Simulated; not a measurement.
# BeS (honeycomb bilayer): band edges against the vacuum level

How far do hybrids and GW move each band edge of BeS (honeycomb bilayer) on an absolute scale?

Method: density functionals and G0W0, plane waves, PAW, Coulomb interaction cut off across the vacuum.

### 1. The starting structure

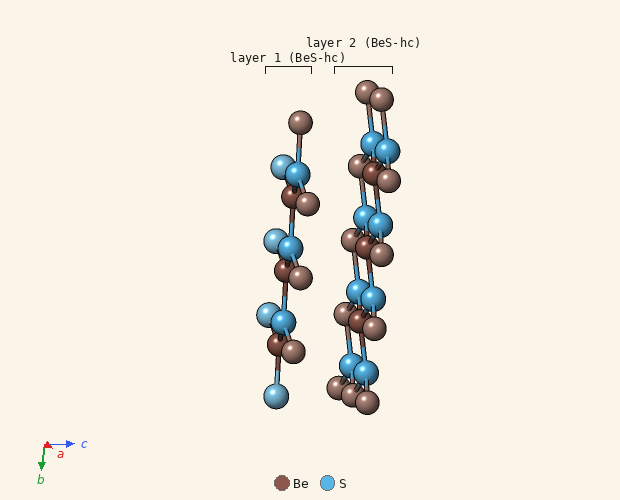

The starting structure, seen from the side, with the c axis across the page (beryllium brown, sulfur blue). 1×3×1 cells are drawn. Some periodic images of atoms are drawn too.

The cell holds 4 atoms: 2 Be and 2 S. Cell: a = 3.428 Å, b = 3.428 Å, c = 29.600 Å, α = 90.0°, β = 90.0°, γ = 120.0°. Regions: layer 1 (BeS-hc), 2 atoms (1 Be and 1 S); layer 2 (BeS-hc), 2 atoms (1 Be and 1 S). Vacuum lies along c.

The structure was relaxed with PBEsol-D3(BJ). The runs that relaxed it are not among those shown. The default PAW set here is soft_2. Its files were made with PBE. The Coulomb interaction is cut off across the vacuum.

### 2. PBEsol, 6×6×1 mesh

Levels along a band path, at the cheap level, show where the edges lie and whether the meshes to come will hold them.

This step: DFT, PBEsol, plane waves, PAW.

The input, input.yaml:

```yaml
crystal:
  lattice:
    - [3.4279533215, 0.0, 0.0]
    - [-1.7139766608, 2.9686946594, 0.0]
    - [0.0, 0.0, 29.6]
  atoms:
    - { symbol: Be, position: [0.3333333333, 0.6666666667, 0.4498590518] }
    - { symbol: S, position: [0.6666666667, 0.3333333333, 0.4460647777] }
    - { symbol: Be, position: [0.6666666667, 0.3333333333, 0.5462707596] }
    - { symbol: S, position: [0.0, 0.0, 0.5539352223] }
  periodic: [true, true, false]
kpoints:
  mp_grid: { grid: [6, 6, 1] }
  band_path:
    path:
      - [0, 0, 0]
      - [0.5, 0, 0]
      - [0.3333333333333, 0.3333333333333, 0]
      - [0, 0, 0]
    npoints: 10
hamiltonian:
  xc: pbesol
scf:
  occupations: { method: fermi_dirac, width: 0.02 }
  n_extra_bands: 5
output:
  eigenvalues: true
  write_density: true
  write_potential: true
  elf: true
  volumetric_format: npy
```

Run with:

```sh
> dft run input.yaml --threads 4 --pin off --max-ram 17510MiB --backend cpu --events-out ev --progress --plain --runs-dir out
```

Numbers of over 12 decimals in the logs are rounded to 6 here.

The log of the run:

```text
scf.n_extra_bands = 5 over 8 filled bands (N_el = 16.0): the run solves 13 bands
Engine: dft, aarch64-unknown-linux-gnu
Pseudopotentials: kind: paw
Pseudopotential: Be, paw, valence charge 2, recommended cutoff 420 eV (normal), Be.paw
Pseudopotential: S, paw, valence charge 6, recommended cutoff 420 eV (normal), S.paw
Functional definition: PBEsol
  exchange = pbesol_x
  correlation = pbesol_c
Crystal: 4 atoms, lattice volume = 301.226 Å³
Basis set: ecut = 420 eV, 5847 PW (Γ)
Bands: 13, of which v1, the nominal top of the filled ones, is band 8 counted from 1 (7 counted from 0)
Symmetry: 6 space group operations
Space group: P3m1 (ITA 156), of the structure as read, at distance tolerance 6.7e-5 Å
k-points: 7 of 36 (time reversal used)
Non-local potential: Be, projectors of the file, l = 0: 2, l = 1: 2, l = 2: 1
Non-local potential: S, projectors of the file, l = 0: 2, l = 1: 2, l = 2: 2
PAW form: soft (Blöchl's): semilocal exchange-correlation on the pseudo side does not see the compensation charge
PAW frozen core: Be, regenerated for the run's functional, and the local potential with it (the file was generated under x = pbe(κ = 0.804, μ = 0.219515), c = pbe(β = 0.066725))
PAW frozen core: S, regenerated for the run's functional, and the local potential with it (the file was generated under x = pbe(κ = 0.804, μ = 0.219515), c = pbe(β = 0.066725))
PAW one-centre angular grid: Be, 110 points (default); XC on 64 Gauss nodes
PAW one-centre angular grid: S, 110 points (default); XC on 64 Gauss nodes
Initial density: superposition of atomic densities (neutral atoms: chi_scale 0, normalization atom), corrected by the library's trained network
Initial wavefunctions: pseudopotential atomic-orbital guess
Functional: x = pbesol(κ = 0.804, μ = 0.123457), c = pbesol(β = 0.046)
SCF iter   1: F=—  HF=-1953.787482 eV  |F-HF|=—  |Δ(HF+E_count)|=         —  Δρ=1.95e-3  dr2=2.51e-2  ethr=1.77e-3  ⟨swp⟩=17.1  Hψ=1113  notcnv=0
preconditioner: auto → none  [insulator: Δε(μ)=3.399 eV  Ē_g=10.726 eV  σ=0.020 eV  W_gap=1.00  n_scr=14 (ndim 8)  ℏωp=8.6 eV  f_vac=0.745  D(μ)=0.00/eV (n_scr^D=0)  ε∞_Penn≈1.6]
SCF iter   2: F=—  HF=-1953.782661 eV  |F-HF|=—  |Δ(HF+E_count)|=   4.82e-3  Δρ=7.02e-4  dr2=6.27e-3  ethr=1.57e-4  ⟨swp⟩=4.1  Hψ=291  notcnv=0  defer=7
SCF iter   3: F=—  HF=-1953.783085 eV  |F-HF|=—  |Δ(HF+E_count)|=   4.24e-4  Δρ=5.09e-4  dr2=6.05e-3  ethr=3.92e-5  ⟨swp⟩=4.1  Hψ=188  notcnv=0  defer=7
SCF iter   4: F=—  HF=-1953.782130 eV  |F-HF|=—  |Δ(HF+E_count)|=   9.55e-4  Δρ=2.19e-4  dr2=1.65e-4  ethr=3.78e-5  ⟨swp⟩=3.4  Hψ=202  notcnv=0  defer=7
SCF iter   5: F=—  HF=-1953.782358 eV  |F-HF|=—  |Δ(HF+E_count)|=   2.28e-4  Δρ=6.17e-5  dr2=4.57e-5  ethr=1.03e-6  ⟨swp⟩=3.9  Hψ=224  notcnv=0  defer=7
SCF iter   6: F=—  HF=-1953.782313 eV  |F-HF|=—  |Δ(HF+E_count)|=   4.48e-5  Δρ=2.76e-5  dr2=2.45e-6  ethr=2.85e-7  ⟨swp⟩=2.6  Hψ=135  notcnv=0  defer=7
SCF iter   7: F=—  HF=-1953.782316 eV  |F-HF|=—  |Δ(HF+E_count)|=   2.98e-6  Δρ=7.02e-6  dr2=5.59e-7  ethr=1.53e-8  ⟨swp⟩=3.6  Hψ=177  notcnv=0  defer=7
SCF iter   8: F=-1953.782316 eV  HF=-1953.782316 eV  |F-HF|=8.97e-9  |Δ(HF+E_count)|=   8.96e-8  Δρ=1.64e-6  dr2=1.63e-8  ethr=6.25e-10  ⟨swp⟩=11.9  Hψ=473  notcnv=0
SCF 1 converged in 8 iterations: F = -1953.782316 eV  dr2 = 1.63e-8
[...]
NSCF: frozen V_eff on 31 k-points
WARN: The output density's exchange-correlation potential varies sharply where the density is thin. Do not read a vacuum level from v_tot or v_xc, or from such a field of the output density. On a cell that repeats whose density bears no net charge and no dipole along the vacuum's axis use v_es (v_loc + v_h of the components); under efield.dipole_correction with no amplitude use v_es + v_field, which holds any externa [...]
SCF converged after 8 iterations
Free energy (F): -1953.782316 eV
Harris-Foulkes:  -1953.782316 eV  (|F-HF|=8.97e-9)
Internal energy: -1953.782316 eV  (E = F + TS)
E sigma→0 (E₀):  -1953.782316 eV
Fermi energy:    -4.715031 eV
--- Per-component energies (eV) ---
  E_band       = -179.240235
  E_kinetic    = 254.643114
  E_local      = -12821.644734  (includes V_loc(G=0)·N_el)
  E_nonlocal   = 66.499211
  E_hartree    = 6274.841242
  E_xc         = -230.866975
  E_vxc        = -215.501877  (∫ρ·V_xc dr)
  E_paw        = -1283.132967  (= ΣΔE_a)
  E_vpaw       = -12.921672  (= ΣTr[D̂ρ^β])
  E_aug_tail   = 0.000002  (compensation charges beyond the density's cutoff)
  E_ewald      = 5785.735830
  E_core_change = 0.142961  (= ΣΔE_core)
  E_smearing   = -0.000000  (= −TS)
  E_closure    = 0.000000  (closes the sum)
  Σ components = -1953.782316   (vs F -1953.782316, Δ=0.00e0)
--- Band table (eV; the first three rows and the last of 7) ---
  k-point 0: bands = [... 4 lower, -7.6747, -7.6506, -6.7651, -6.7651, -1.6432 (-1.6433°), -0.6156 (-0.6156°?), -0.6156 (-0.6156°?), -0.5172, ... 1 higher]
  k-point 1: bands = [... 4 lower, -8.1444, -8.0419, -7.3152, -7.2181, -1.3152 (-1.3152°), -0.8715 (-0.8718°), -0.4588 (-0.4602°), 0.2086, ... 1 higher]
  k-point 2: bands = [... 4 lower, -8.8582, -8.6264, -7.9167, -6.7781, -2.0342, -1.6253, -0.6660, -0.3811, ... 1 higher]
  k-point 6: bands = [... 4 lower, -10.1614, -10.1349, -7.3659, -6.4602, -2.8349, -1.5482, 1.0447, 1.6952, ... 1 higher]
  ° read free of the cell's end (the report's vacuum.weakly_bound_levels)
  °? not known for the slab's own: over its row's bound_up_to_ev there, or no deeper under its free states than its continued_xc_part_ev in size
```

Wall time 2.6 s (4 threads of Arm Neoverse V1, shared host); peak memory 0.45 GiB; 9.6 s of CPU time.

Numbers from this step:

```
filled bands                    : 8
gap                             : 3.496 eV
valence top at                  : K
conduction bottom at            : M
least direct gap                : 3.625 eV
cell height                     : 29.60 Å
thickness between outer atoms   : 3.193 Å
ionisation potential (top face) : 6.969 eV
electron affinity (top face)    : 3.473 eV
```

The gap is indirect, with the least direct gap 0.13 eV higher.

The planar mean of the electrostatic potential energy by height above the sheet's middle:

| height above the sheet's middle (Å) | planar mean of the electrostatic potential energy (eV) |
| --- | --- |
| -8 | -0.509 |
| -6 | -0.509 |
| -4 | -0.547 |
| -2 | -13.4 |
| 0 | -1.68 |
| 2 | -11.5 |
| 4 | 0.478 |
| 6 | 0.509 |
| 8 | 0.509 |

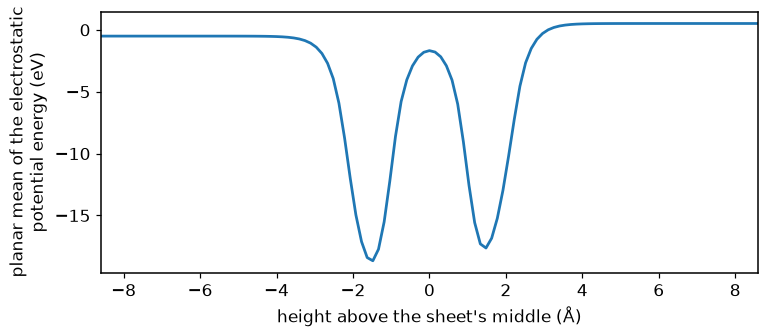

Planar mean of the electrostatic potential energy, plotted against height above the sheet's middle.

### 3. HSE06, 6×6×1 mesh

HSE06 mixes in a quarter of exact exchange at short range. Exchange couples all pairs of k points, which makes a full band path dear, so levels are read on the mesh and at chosen points.

This step: DFT, HSE06, plane waves, PAW.

input.yaml: that of step 2 with these lines changed.

```diff
@@ -14,12 +14,8 @@
   band_path:
-    path:
-      - [0, 0, 0]
-      - [0.5, 0, 0]
-      - [0.3333333333333, 0.3333333333333, 0]
-      - [0, 0, 0]
-    npoints: 10
+    path: [[0.0, 0.0, 0.0], [0.5, 0.0, 0.0], [0.3333333333, 0.3333333333, 0.0]]
+    npoints: 1
 hamiltonian:
-  xc: pbesol
+  xc: hse06
 scf:
-  occupations: { method: fermi_dirac, width: 0.02 }
+  occupations: { method: fixed }
   n_extra_bands: 5
@@ -27,5 +23 @@
   eigenvalues: true
-  write_density: true
-  write_potential: true
-  elf: true
-  volumetric_format: npy
```

The log of the run:

```text
[...]
davidson cushion auto → on  (no smearing: the cushion is to keep the highest requested band from converging to the state above it; pin scf.eigensolver.cushion to override)
Crystal: 4 atoms, lattice volume = 301.226 Å³
Basis set: ecut = 420 eV, 5847 PW (Γ)
Bands: 13, of which v1, the nominal top of the filled ones, is band 8 counted from 1 (7 counted from 0)
[... 1 set-up line left out ...]
[...]
k-points: 7 of 36 (time reversal used)
[...]
SCF iter   1: F=—  HF=-1993.021026 eV  |F-HF|=—  |Δ(HF+E_count)|=         —  Δρ=1.02e-3  dr2=1.20e-2  ethr=1.77e-3  ⟨swp⟩=15.3  Hψ=710  notcnv=0
[...]
SCF iter   4: F=-1993.018962 eV  HF=-1993.018899 eV  |F-HF|=6.29e-5  |Δ(HF+E_count)|=   2.37e-5  Δρ=1.34e-4  dr2=2.78e-4  ethr=1.22e-5  ⟨swp⟩=4.3  Hψ=254  notcnv=0  defer=12
SCF 1 stopped early in 4 iterations: F = -1993.018962 eV  dr2 = 2.78e-4
[...]
NSCF: frozen V_eff on 3 k-points
hybrid SCF converged: 2 outer / 8 inner (+4 warm-up), last move |dexx| = 9.50e-8 eV, tail = 1.05e-7 eV
Stability not checked: this state was not tested for a lower state beside it, because the functional holds exact exchange (a hybrid, or Hartree-Fock), whose exchange loop this test does not read (fock_operator; see scf.lower_state_search)
Free energy (F): -1994.592422 eV
Frozen-core exchange: fock
[...]
Internal energy: -1994.592422 eV  (E = F + TS)
E sigma→0 (E₀):  -1994.592422 eV
Fermi energy:    -7.146004 eV
[...]
--- Band table (eV; the first three rows and the last of 7) ---
  k-point 0: bands = [... 4 lower, -8.4232, -8.3968, -7.4636, -7.4636, -1.3660, -0.3524, 0.0577, 0.0577, ... 1 higher]
  k-point 1: bands = [... 4 lower, -8.9202, -8.8247, -8.0395, -7.9435, -0.9069, -0.4257, 0.0071, 0.4487, ... 1 higher]
  k-point 2: bands = [... 4 lower, -9.6936, -9.4056, -8.7006, -7.4677, -1.4995, -1.0452, -0.0987, 0.2288, ... 1 higher]
  k-point 6: bands = [... 4 lower, -11.1675, -11.0998, -8.0622, -7.1460, -2.3046, -0.9736, 1.5816, 2.3183, ... 1 higher]
  the weakly bound empty levels are not read free of the cell's end (exact_exchange)
```

Run time: 33 s. Hardware: 4 threads; peak memory 1.3 GiB; 2.1 min of CPU time.

Numbers from this step:

```
gap                             : 4.661 eV
valence top at                  : K
conduction bottom at            : M
least direct gap                : 4.841 eV
cell height                     : 29.60 Å
thickness between outer atoms   : 3.193 Å
ionisation potential (top face) : 7.688 eV
electron affinity (top face)    : 3.027 eV
exact-exchange fraction         : 0.25
```

The gap stands +1.16 eV against PBEsol.

### 4. G0W0@PBEsol, 187 bands, 6×6×1 mesh

G0W0 replaces the xc potential by the self-energy, built once from these orbitals. Only a window of levels is corrected, while the sums run over the empty bands that the input names.

This step: G0W0 on PBEsol, plane waves, PAW.

input.yaml: that of step 3 with these lines changed.

```diff
@@ -13,11 +13,11 @@
   mp_grid: { grid: [6, 6, 1] }
-  band_path:
-    path: [[0.0, 0.0, 0.0], [0.5, 0.0, 0.0], [0.3333333333, 0.3333333333, 0.0]]
-    npoints: 1
 hamiltonian:
-  xc: hse06
+  xc: pbesol
 scf:
   occupations: { method: fixed }
-  n_extra_bands: 5
-output:
-  eigenvalues: true
+gw:
+  n_empty_bands: 179
+  ecut_chi: 41
+  qp_bands: [v2, c2]
+  qp_kpoints: band_edges
+  screening: { model: contour_deformation }
```

The log of the run:

```text
[...]
Crystal: 4 atoms, lattice volume = 301.226 Å³
Basis set: ecut = 420 eV, 5847 PW (Γ)
Bands: 12, of which v1, the nominal top of the filled ones, is band 8 counted from 1 (7 counted from 0)
[... 1 set-up line left out ...]
[...]
k-points: 7 of 36 (time reversal used)
[...]
1    10     -0.8715    -4.2128    -2.8256    -8.0810  0.8356     0.1855     0.1710  root
[...]
6     7     -7.3659   -17.1762     2.1871   -14.0852  0.7776    -8.2830    -8.2697  root
     6     8     -6.4602   -17.3993     2.2769   -14.1850  0.7773    -7.4119    -7.3974  root
     6     9     -2.8349    -4.3364    -3.4907    -8.9255  0.8058    -1.7192    -1.7365  root
     6    10     -1.5481    -4.9988    -3.5557    -9.7491  0.8020    -0.3321    -0.3536  root
[key lines of the parts left out:]
SCF converged after 8 iterations
Free energy (F): -1953.782316 eV
Fermi energy:    -6.460177 eV
```

Run time: 31 s. Hardware: 4 threads; peak memory 1.4 GiB.

This step gave:

| Quantity | Value |
| --- | --- |
| bands summed | 187 |
| plane waves in the screening matrix | 169 |
| G0W0 gap on the mesh | 5.520 eV |
| k of the valence top | 0.3333, 0.3333, 0 |
| k of the conduction bottom | 0, -0.5, 0 |
| starting gap on the mesh | 3.496 eV |
| least direct G0W0 gap on the computed points | 5.661 eV |

The gap on the mesh goes from 3.50 eV to 5.52 eV, a correction of +2.02 eV. Between the two edge states, bare exchange in place of the xc potential would open the gap by 7.52 eV, and correlation takes back 5.50 eV.

### 5. G0W0@PBEsol, 452 bands, 6×6×1 mesh

Another rung: the empty bands reach about as high as the screening cutoff, so the two stay in balance.

input.yaml: that of step 4 with these lines changed.

```diff
@@ -17,5 +17,6 @@
   occupations: { method: fixed }
+  convergence: { dr2_threshold: 1.0e-10 }
 gw:
-  n_empty_bands: 179
-  ecut_chi: 41
+  n_empty_bands: 444
+  ecut_chi: 75.0
   qp_bands: [v2, c2]
```

The log of the run:

```text
[...]
Crystal: 4 atoms, lattice volume = 301.226 Å³
Basis set: ecut = 420 eV, 5847 PW (Γ)
Bands: 12, of which v1, the nominal top of the filled ones, is band 8 counted from 1 (7 counted from 0)
[... 1 set-up line left out ...]
[...]
k-points: 7 of 36 (time reversal used)
[...]
1    10     -0.8717    -4.2122    -2.9703    -8.0800  0.8329     0.0363     0.0258  root
[...]
6     7     -7.3660   -17.1762     1.9458   -14.0852  0.7696    -8.5334    -8.5111  root
     6     8     -6.4602   -17.3992     2.0345   -14.1851  0.7689    -7.6638    -7.6398  root
     6     9     -2.8350    -4.3364    -3.6387    -8.9255  0.8037    -1.8718    -1.8845  root
     6    10     -1.5482    -4.9988    -3.7409    -9.7491  0.7988    -0.5238    -0.5388  root
[key lines of the parts left out:]
SCF converged after 10 iterations
Free energy (F): -1953.782316 eV
Fermi energy:    -6.460177 eV
```

Wall time 2.8 min (4 threads); peak memory 4 GiB; 11 min of CPU time.

Numbers from this step:

| Item | Value |
| --- | --- |
| bands summed | 452 |
| plane waves in the screening matrix | 479 |
| G0W0 gap on the mesh | 5.607 eV |
| k of the valence top | 0.3333, 0.3333, 0 |
| k of the conduction bottom | 0, -0.5, 0 |
| starting gap on the mesh | 3.496 eV |
| least direct G0W0 gap on the computed points | 5.755 eV |

Against the run with 6×6×1 mesh, 179 empty bands, screening to 41 eV, the gap moves by +0.09 eV.

### 6. Edges on one scale

Energies in eV below the vacuum level of the top face. Times are wall times on 4 threads of Arm Neoverse V1, shared host, good to a factor of about two.

| level | mesh | ionisation potential | electron affinity | difference | time |
| --- | --- | --- | --- | --- | --- |
| PBEsol | 6×6×1 | 6.97 | 3.47 | 3.50 | 2.6 s |
| HSE06 | 6×6×1 | 7.69 | 3.03 | 4.66 | 33 s |
| G0W0@PBEsol, 187 bands | 6×6×1 | 7.91 | 2.39 | 5.52 | 31 s |
| G0W0@PBEsol, 452 bands | 6×6×1 | 8.15 | 2.54 | 5.61 | 2.8 min |

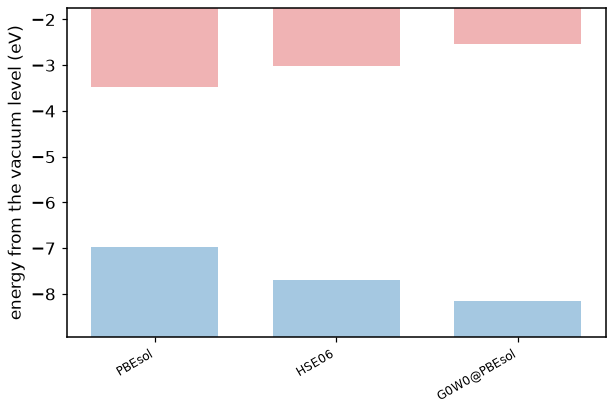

Valence (lower) and conduction (upper) bands against the vacuum level.

### 7. Results

| Quantity | Value |
| --- | --- |
| PBEsol | IP 6.97 eV, EA 3.47 eV |
| HSE06 | IP 7.69 eV, EA 3.03 eV |
| G0W0@PBEsol, 452 bands (short of the band limit) | IP 8.15 eV, EA 2.54 eV |
| estimated G0W0 limit | IP 8.32 eV, EA 2.65 eV |
| known limits | not at the basis limit; coarse mesh for a sheet |

In words: From 187 to 452 bands the ionisation potential grows by +0.24 eV while the gap changes by +0.09 eV. A line in one over the bands estimates limits of 8.32 eV and 2.65 eV. Against PBEsol, G0W0 at that limit moves the valence edge by −1.35 eV and the conduction edge by +0.82 eV. The sheet has a dipole: the vacuum levels of its two faces differ (by 1.02 eV in one of the runs), so the bottom face's values shift. Absolute G0W0 levels, the valence edge above all, usually converge more slowly with bands than the gap, and all values hold for this one mesh. The mesh in the plane is coarse for a sheet; gap and any exciton binding can still move on denser ones.

[Paths, hosts, dates, memory and timing lines, banners, echoed tables and standing remarks are left out of the program output.]

[Logs are printed without paths, hosts, clocks, repeated set-up lines and the standing remarks that a program may print on its own settings, such as how far it seeks lower states.]

[Runs of the session that timed out or met a known fault of the program may be left out.]

[Cells called generated may have been cut or substituted from an entry of the Crystallography Open Database or the Materials Project.]

[Hosts, paths, dates, database ids (printed as entryN), source tags and the programs' standing remarks are cut or masked in the printed files.]
